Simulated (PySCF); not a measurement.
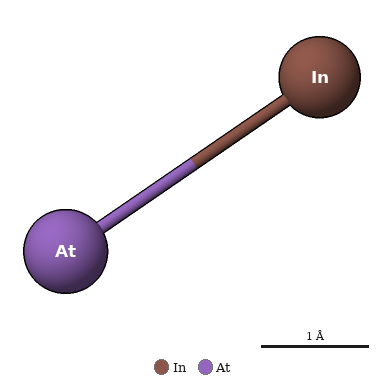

A diatomic species, drawn at its HF/cc-pVDZ(-PP) bond length. Charge 0, singlet. Program: PySCF 2.14.0; In cc-pVDZ-PP with ECP28, At cc-pVDZ-PP with ECP60; scalar-relativistic core potentials.

Give the equilibrium distance, the harmonic wavenumber and the dissociation energy to ground-configuration atoms with HF/cc-pVDZ(-PP); LC-wPBE/cc-pVDZ(-PP); MP2/cc-pVDZ(-PP); PBE0/cc-pVDZ(-PP); SCS-MP2/cc-pVDZ(-PP).

The species is InAt.

```
               level  r_e (Å)  ω_e (cm⁻¹)  D_e (eV)
     HF/cc-pVDZ(-PP)    2.913         146      2.35
LC-wPBE/cc-pVDZ(-PP)    2.839         159      3.13
    MP2/cc-pVDZ(-PP)    2.880         156      3.23
   PBE0/cc-pVDZ(-PP)    2.874         153      3.41
SCS-MP2/cc-pVDZ(-PP)    2.892         153      3.11
```
